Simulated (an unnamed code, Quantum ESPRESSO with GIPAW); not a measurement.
# The ¹¹B spectrum of Na₄Ca₂Al₄B₆Si₂O₂₃ glass and what it is made of

Aluminoborosilicate glass of composition Na₄Ca₂Al₄B₆Si₂O₂₃, as a cell of 41 atoms that classical molecular dynamics quenched from the melt and PBE relaxed. GIPAW shieldings (PBE, Quantum ESPRESSO) of its 6 B atoms became shifts by a line fitted to 4 measured values of crystals (zero: BF₃·OEt₂), with a scatter of 0.2 ppm, and field gradients by the unnamed code gave the quadrupolar shapes. The spectrum is drawn for fast spinning at 18.8 T, each atom's line broadened by 1.5 ppm. The legend counts the atoms of each kind, where the number in square brackets is that of bonded anions.

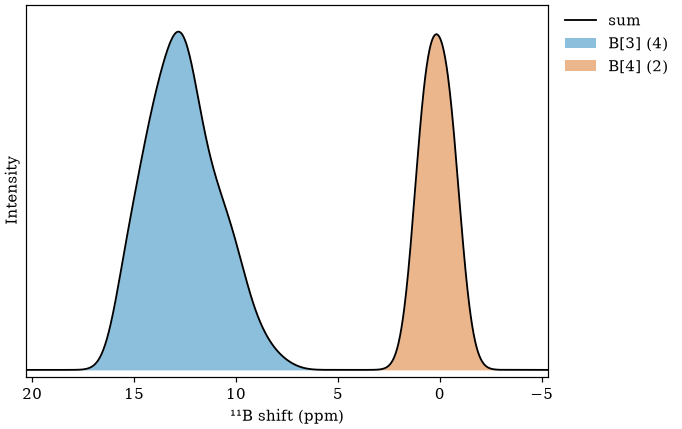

On average the isotropic shift is 14.9 ppm for B[3] and 0.4 ppm for B[4]. No two atoms of a glass have quite the same surroundings, which spreads their shifts into a band. Its humps here come from there being just 6 atoms. At 18.8 T the second-order quadrupolar effect moves the lines to the right of these isotropic shifts, by 1.6 ppm on average, and gives them a tail; both fall with the square of the field. Real glasses cool far more slowly; the model shows how kinds of atom differ, and its counts of them shouldn't be taken over.

Unless a measurement is named, the values are calculated.

Measured cost of this study's runs, whether or not they are used above (PBE, Na4Ca2Al4Si2B6O23, 41 atoms), on shared hosts:

| program | run | k-mesh | cutoff | hardware | wall time |
| --- | --- | --- | --- | --- | --- |
| unnamed code | cell relaxation | 2×2×2 | 420 eV | 4 threads of Arm Neoverse V2 | 7.5 min |
| unnamed code | SCF and fields at the nuclei | 2×2×2 | 420 eV | 4 threads of Arm Neoverse V2 | 23 s |

Each time is that of one step. Some steps read the files of earlier runs, which need not all be listed here.

[This study's Quantum ESPRESSO runs used a patched development version (8.0dev).]
